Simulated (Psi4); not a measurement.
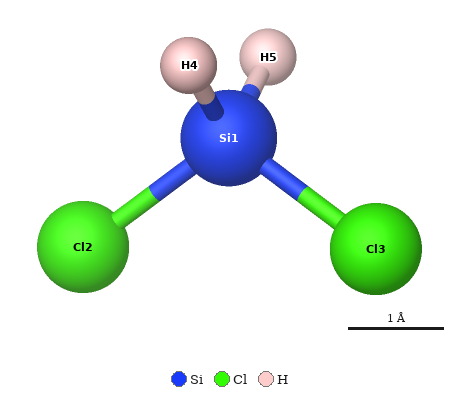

Fig. 1: The input geometry (ball-and-stick view, seen at a tilt; atoms are numbered from 1 in the order of the input). Bond lengths as drawn: Cl–Si 2.01 Å and H–Si 1.45 Å.

**Run report: SiH₂Cl₂, field calculation**

The run: field calculation of SiH₂Cl₂, SMILES [H][Si]([H])(Cl)Cl. Method and program: ACPF/6-311+G**, RHF, in an applied electric field (Psi4 1.11).

The geometry comes from this level: GFN2-xTB.

**What the program printed**
```
Psi4 1.11 release

   => Loading Basis Set <=

    Name: 6-311+G**
    Role: ORBITAL
    Keyword: BASIS

         ---------------------------------------------------------
                                   SCF
                              RHF Reference
                        1 Threads,   1525 MiB Core
         ---------------------------------------------------------

  ==> Geometry <==

    Molecular point group: c1
    Full point group: C1

    Geometry (in Angstrom), charge = 0, multiplicity = 1:

       Center              X                  Y                   Z               Mass
    ------------   -----------------  -----------------  -----------------  -----------------
         SI           0.000014577280    -0.649090631679    -0.457688177082    27.976926534650
         CL           0.000014577280    -0.649090631679     1.551705822918    34.968852682000
         CL           0.000014577280     1.243925503684    -1.132283264992    34.968852682000
         H           -1.209619675207    -1.309218530406    -0.923773082718     1.007825032230
         H            1.208203428406    -1.311407082153    -0.923786834972     1.007825032230

  Running in c1 symmetry.

  Rotational constants: A =      0.48114  B =      0.08800  C =      0.07638 [cm^-1]
  Rotational constants: A =  14424.29895  B =   2638.28760  C =   2289.88382 [MHz]
  Nuclear repulsion =  194.995260483035509

  Charge       = 0
  Multiplicity = 1
  Electrons    = 50
  Nalpha       = 25
  Nbeta        = 25

  ==> Algorithm <==

  SCF Algorithm Type is DF.
  DIIS enabled.
  MOM disabled.
  Fractional occupation disabled.
  Guess Type is SAD.
  Energy threshold   = 1.00e-07
  Density threshold  = 1.00e-08
  Integral threshold = 1.00e-12

  ==> Primary Basis <==

  Basis Set: 6-311+G**
    Blend: 6-311+G**
    Number of shells: 50
    Number of basis functions: 102
    Number of Cartesian functions: 105
    Spherical Harmonics?: true
    Max angular momentum: 2

   => Loading Basis Set <=

    Name: (6-311+G** AUX)
    Role: JKFIT
    Keyword: DF_BASIS_SCF

  ==> Integral Setup <==

  DFHelper Memory: AOs need 0.041 GiB; user supplied 1.118 GiB.
  SCF_SUBTYPE=INCORE selected. In-core MEM_DF algorithm will be used.
  Using in-core AOs.

  ==> MemDFJK: Density-Fitted J/K Matrices <==

    J tasked:                   Yes
    K tasked:                   Yes
    wK tasked:                   No
    Memory [MiB]:              1144
    Algorithm:                 Core
    Schwarz Cutoff:           1E-12
    Mask sparsity (%):       5.0173
    Fitting Condition:        1E-10

   => Auxiliary Basis Set <=

  Basis Set: (6-311+G** AUX)
    Blend: HEAVY-AUG-CC-PVTZ-JKFIT
    Number of shells: 146
    Number of basis functions: 498
    Number of Cartesian functions: 610
    Spherical Harmonics?: true
    Max angular momentum: 4

  Perturbing V by 0.010000 mu(z).
  Minimum eigenvalue in the overlap matrix is 2.7999918415E-03.
  Reciprocal condition number of the overlap matrix is 4.0902962601E-04.
    Using symmetric orthogonalization.

  ==> Pre-Iterations <==

  SCF Guess: Superposition of Atomic Densities via on-the-fly atomic UHF (no occupation information).

   -------------------------
    Irrep   Nso     Nmo
   -------------------------
     A        102     102
   -------------------------
    Total     102     102
   -------------------------

  ==> Iterations <==

                           Total Energy        Delta E     RMS |[F,P]|

   @DF-RHF iter SAD: -1209.01744615776920   -1.20902e+03   0.00000e+00
   @DF-RHF iter   1: -1209.19050879716860   -1.73063e-01   2.43942e-03 DIIS/ADIIS
   @DF-RHF iter   2: -1209.21735504424737   -2.68462e-02   7.71502e-04 DIIS/ADIIS
   @DF-RHF iter   3: -1209.22056054233963   -3.20550e-03   1.84614e-04 DIIS/ADIIS
   @DF-RHF iter   4: -1209.22093175411328   -3.71212e-04   5.03480e-05 DIIS
   @DF-RHF iter   5: -1209.22095782591759   -2.60718e-05   9.28552e-06 DIIS
   @DF-RHF iter   6: -1209.22095913346266   -1.30755e-06   2.06599e-06 DIIS
   @DF-RHF iter   7: -1209.22095918753644   -5.40738e-08   5.80578e-07 DIIS
   @DF-RHF iter   8: -1209.22095919259095   -5.05452e-09   1.15745e-07 DIIS
   @DF-RHF iter   9: -1209.22095919281469   -2.23736e-10   2.11886e-08 DIIS
   @DF-RHF iter  10: -1209.22095919281924   -4.54747e-12   6.36659e-09 DIIS
  Energy and wave function converged.

  ==> Post-Iterations <==

    Orbital Energies [Eh]
    ---------------------

    Doubly Occupied:

       1A   -104.858810     2A   -104.829751     3A    -68.860661
       4A    -10.588149     5A    -10.558251     6A     -8.056308
       7A     -8.053831     8A     -8.053777     9A     -8.026330
      10A     -8.023727    11A     -8.023653    12A     -6.203615
      13A     -4.311614    14A     -4.310408    15A     -4.309248
      16A     -1.146925    17A     -1.102480    18A     -0.736057
      19A     -0.574900    20A     -0.570377    21A     -0.561272
      22A     -0.492798    23A     -0.490941    24A     -0.464408
      25A     -0.450558

    Virtual:

      26A      0.027907    27A      0.070586    28A      0.077853
      29A      0.082689    30A      0.112293    31A      0.116566
      32A      0.130587    33A      0.143889    34A      0.167136
      35A      0.168341    36A      0.185343    37A      0.196024
      38A      0.201700    39A      0.210592    40A      0.242028
      41A      0.255405    42A      0.356537    43A      0.365454
      44A      0.388243    45A      0.493920    46A      0.530698
      47A      0.532627    48A      0.568580    49A      0.574501
      50A      0.580548    51A      0.623603    52A      0.652093
      53A      0.664035    54A      0.692098    55A      0.723962
      56A      0.885647    57A      0.969610    58A      1.032951
      59A      1.110190    60A      1.119110    61A      1.124907
      62A      1.140255    63A      1.146804    64A      1.155856
      65A      1.181577    66A      1.187624    67A      1.204862
      68A      1.289829    69A      1.437858    70A      1.473917
      71A      1.491495    72A      1.584768    73A      1.637148
      74A      1.668822    75A      1.730465    76A      1.830637
      77A      1.879709    78A      2.257992    79A      2.424958
      80A      2.604367    81A      2.606275    82A      2.637584
      83A      2.639578    84A      2.759390    85A      2.788673
      86A      2.952661    87A      2.960064    88A      6.062021
      89A     10.347458    90A     10.395957    91A     12.203368
      92A     12.212964    93A     12.271015    94A     26.676686
      95A     26.710285    96A     26.742806    97A     26.743111
      98A     27.051688    99A     27.134776   100A    143.849698
     101A    219.203760   102A    219.259485

    Final Occupation by Irrep:
              A
    DOCC [    25 ]
    NA   [    25 ]
    NB   [    25 ]

  @DF-RHF Final Energy: -1209.22095919281924

   => Energetics <=

    Nuclear Repulsion Energy =            194.9952604830355085
    One-Electron Energy =               -2061.1147405284573324
    Two-Electron Energy =                 656.8985208526025872
    Total Energy =                      -1209.2209591928192367

Computation Completed

Properties will be evaluated at   0.000000,   0.000000,   0.000000 [a0]

Properties computed using the SCF density matrix

 Multipole Moments:

 ------------------------------------------------------------------------------------
     Multipole            Electronic (a.u.)      Nuclear  (a.u.)        Total (a.u.)
 ------------------------------------------------------------------------------------

 L = 1.  Multiply by 2.5417464519 to convert [e a0] to [Debye]
 Dipole X            :          0.0020424           -0.0013541            0.0006884
 Dipole Y            :          2.5091837           -3.0154391           -0.5062554
 Dipole Z            :          1.3118385           -2.1259625           -0.8141240
 Magnitude           :                                                    0.9586933

 ------------------------------------------------------------------------------------

	total time  =          1 seconds =       0.02 minutes
 MINTS: Wrapper to libmints.

   Calculation information:
      Number of threads:                 1
      Number of atoms:                   5
      Number of AO shells:              50
      Number of SO shells:              50
      Number of primitives:             89
      Number of atomic orbitals:       105
      Number of basis functions:       102

      Number of irreps:                  1
      Integral cutoff                 1.00e-12
      Number of functions per irrep: [ 102 ]

 OEINTS: Overlap, kinetic, potential, dipole, and quadrupole integrals
         stored in file 35.

      Computing two-electron integrals...done
      Computed 7685969 non-zero two-electron integrals.
        Stored in file 33.

        ==> Transform all two-electron integrals <==

	Presorting SO-basis two-electron integrals.
	Sorting File: SO Ints (nn|nn) nbuckets = 1
	Constructing frozen core operators
	Starting first half-transformation.
	Sorting half-transformed integrals.
	First half integral transformation complete.
	Starting second half-transformation.
	Two-electron integral transformation complete.

	total time  =          3 seconds =       0.05 minutes

        **********************************************************
        *                                                        *
        *                   CCSD Integral Sort                   *
        *                                                        *
        **********************************************************

        CC integral sort will use                    412.81 mb

        Number of (ab|cd) temporary files:                2
        Number of (ab|ci) temporary files:                3
        Starting temporary file number:                 270

        Initial sort........done.

        Sort (IJ|KL)........done.
        Sort (IJ|KA) 1/2....done.
        Sort (IJ|KA) 2/2....done.
        Sort (IA|JB)........done.
        Sort (IJ|AB)........done.
        Sort (IA|BC) 1/3....done.
        Sort (IA|BC) 2/3....done.
        Sort (IA|BC) 3/3....done.
        Sort (AB|CD) 1/2....done.
        Sort (AB|CD) 2/2....done.

	total time  =          2 seconds =       0.03 minutes

        *******************************************************
        *                                                     *
        *                        ACPF                         *
        *          Averaged Coupled Pair Functional           *
        *                                                     *
        *                                                     *
        *******************************************************

  ==> Input parameters <==

        Freeze core orbitals?                 yes
        Use frozen natural orbitals?           no
        r_convergence:                  1.000e-08
        e_convergence:                  1.000e-07
        Number of DIIS vectors:                 8
        Number of frozen core orbitals:        15
        Number of active occupied orbitals:    10
        Number of active virtual orbitals:     77
        Number of frozen virtual orbitals:      0

  ==> Memory <==

        available memory =                           1525.88 mb
        minimum memory requirements for QCISD =        13.69 mb
        (T) algorithm:                                  9.68 mb (low-memory)
        memory requirements for QCISD(T) =              9.68 mb

  ==> Define tiling <==

        v(ab,cd) diagrams will be evaluated in   1 blocks.
        v(ab,ci) diagrams will be evaluated in   1 blocks over ov2.
        v(ab,ci) diagrams will be evaluated in   1 blocks over ov.

  Allocate cpu memory (    82.49 mb).....done.
  Initialize cpu memory..................done.

  Begin ACPF iterations

   Iter  DIIS          Energy       d(Energy)          |d(T)|     time
      0   0 1   -0.3697087174   -0.3697087174    0.3158191541        0
      1   1 1   -0.3991798245   -0.0294711071    0.0553472938        0
      2   2 1   -0.4101814497   -0.0110016251    0.0186437971        0
      3   3 1   -0.4115114386   -0.0013299889    0.0056247741        1
      4   4 1   -0.4116046229   -0.0000931844    0.0017439981        0
      5   5 1   -0.4116164269   -0.0000118040    0.0005381623        0
      6   6 1   -0.4116174656   -0.0000010387    0.0001858277        0
      7   7 1   -0.4116175979   -0.0000001323    0.0000654869        1
      8   8 1   -0.4116176137   -0.0000000158    0.0000228708        0
      9   8 2   -0.4116176156   -0.0000000020    0.0000079138        0
     10   8 3   -0.4116176158   -0.0000000002    0.0000029260        0
     11   8 4   -0.4116176159   -0.0000000000    0.0000009179        1
     12   8 5   -0.4116176159   -0.0000000000    0.0000003299        0
     13   8 6   -0.4116176159   -0.0000000000    0.0000001176        0
     14   8 7   -0.4116176159    0.0000000000    0.0000000462        0
     15   8 8   -0.4116176159   -0.0000000000    0.0000000193        1
     16   8 1   -0.4116176159    0.0000000000    0.0000000073        0

  ACPF iterations converged!

  ACPF variational energy:      -0.411617615871
  ACPF transition energy:       -0.411617615807

        OS SCS-MP2 correlation energy:          -0.336248667841
        SS SCS-MP2 correlation energy:          -0.029833831388
        SCS-MP2 correlation energy:             -0.366082499229
      * SCS-MP2 total energy:                -1209.587041692049

        OS MP2 correlation energy:              -0.280207223201
        SS MP2 correlation energy:              -0.089501494165
        MP2 correlation energy:                 -0.369708717366
      * MP2 total energy:                    -1209.590667910185

        OS ACPF correlation energy:             -0.324519983167
        SS ACPF correlation energy:             -0.087097632639
        ACPF correlation energy:                -0.411617615871
      * ACPF total energy:                   -1209.632576808690

  Total time for ACPF iterations:       2.37 s (user)
                                        1.23 s (system)
                                           4 s (total)

  Time per iteration:                   0.15 s (user)
                                        0.08 s (system)
                                        0.25 s (total)

	total time  =          4 seconds =       0.07 minutes

  Variable Map:
  ----------------------------------------------------------------------------
  "ACPF CORRELATION ENERGY"               =>      -0.411617615871
  "ACPF DOUBLES ENERGY"                   =>      -0.411617615807
  "ACPF OPPOSITE-SPIN CORRELATION ENERGY" =>      -0.324519983167
  "ACPF SAME-SPIN CORRELATION ENERGY"     =>      -0.087097632639
  "ACPF SINGLES ENERGY"                   =>       0.000000000000
  "ACPF TOTAL ENERGY"                     =>   -1209.632576808690
  "CURRENT CORRELATION ENERGY"            =>      -0.411617615871
  "CURRENT ENERGY"                        =>   -1209.632576808690
  "CURRENT REFERENCE ENERGY"              =>   -1209.220959192819
  "DD SOLVATION ENERGY"                   =>       0.000000000000
  "HF KINETIC ENERGY"                     =>    1209.446488229340
  "HF POTENTIAL ENERGY"                   =>   -2418.667447422159
  "HF TOTAL ENERGY"                       =>   -1209.220959192819
  "HF VIRIAL RATIO"                       =>       1.999813527065
  "MP2 CORRELATION ENERGY"                =>      -0.369708717366
  "MP2 DOUBLES ENERGY"                    =>      -0.369708717366
  "MP2 OPPOSITE-SPIN CORRELATION ENERGY"  =>      -0.280207223201
  "MP2 SAME-SPIN CORRELATION ENERGY"      =>      -0.089501494165
  "MP2 SINGLES ENERGY"                    =>       0.000000000000
  "MP2 TOTAL ENERGY"                      =>   -1209.590667910185
  "NUCLEAR REPULSION ENERGY"              =>     194.995260483036
  "ONE-ELECTRON ENERGY"                   =>   -2061.114740528457
  "PCM POLARIZATION ENERGY"               =>       0.000000000000
  "PE ENERGY"                             =>       0.000000000000
  "SCF ITERATION ENERGY"                  =>   -1209.220959192819
  "SCF ITERATIONS"                        =>      10.000000000000
  "SCF TOTAL ENERGY"                      =>   -1209.220959192819
  "TWO-ELECTRON ENERGY"                   =>     656.898520852603

  Array Variable Map:
  ----------------------------------------------------------------------------
  "CURRENT DIPOLE"                        =>       0.000688365638 ... -0.814123999547 1 by 3
  "SCF DIPOLE"                            =>       0.000688365638 ... -0.814123999547 1 by 3
  "SCF TOTAL ENERGIES"                    =>   -1209.017446157769 ... -1209.220959192819 1 by 11

    Psi4 run time: 0:00:11.61
```

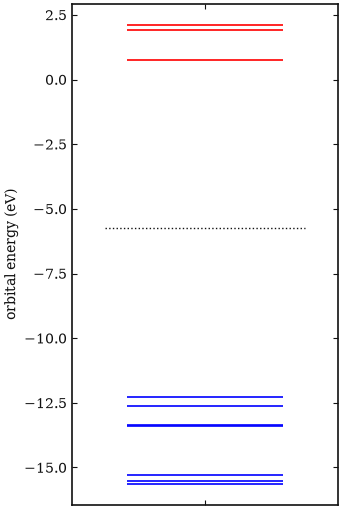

Fig. 2: Orbital energies near the frontier; the dotted line parts filled from empty levels, and levels within 0.02 eV of each other stand side by side. Highest filled −12.26 eV, lowest empty 0.76 eV, 13.02 eV apart.

This output came from the following input.

**Input file (calc.inp)**
```
memory 1600 MB

molecule geom {
  0 1
  Si
  Cl 1 r2
  Cl 1 r3 2 a3
  H 1 r4 2 a4 3 d4
  H 1 r5 4 a5 3 d5

  r2 = 2.009394
  r3 = 2.009624
  a3 = 109.61403
  r4 = 1.454723
  a4 = 108.68677
  d4 = -118.62241
  r5 = 1.454521
  a5 = 112.42036
  d5 = -120.41278
  units angstrom
  symmetry c1
  no_reorient
  no_com
}

set globals {
  basis 6-311+G**
  scf_type df
  freeze_core true
  perturb_h true
  perturb_with dipole
  perturb_dipole [0.0, 0.0, 0.01]
  e_convergence 1e-07
  r_convergence 1e-08
}

e_tot, wfn = energy("acpf", return_wfn=True)
print_variables()
```

Launch command:
```bash
psi4 -i calc.inp -o calc.out -n 1
```

**Summary**

| quantity | value |
| --- | --- |
| outcome | converged |
| total energy | −1209.632577 hartree |
| SCF energy | −1209.220959 hartree |
| MP2 energy | −1209.590668 hartree |
| correlation energy | −0.411618 hartree |
| basis functions | 102 |
| HOMO | −12.26 eV |
| LUMO | 0.76 eV |
| hardware | 1 thread of Intel Xeon (Sapphire Rapids), 64 GiB of memory available, shared host |
| wall time | 13 s |
| peak memory | 0.89 GiB |

**Remarks**

Settings chosen away from the usual ones: e_convergence set to 1e-07; r_convergence set to 1e-08.
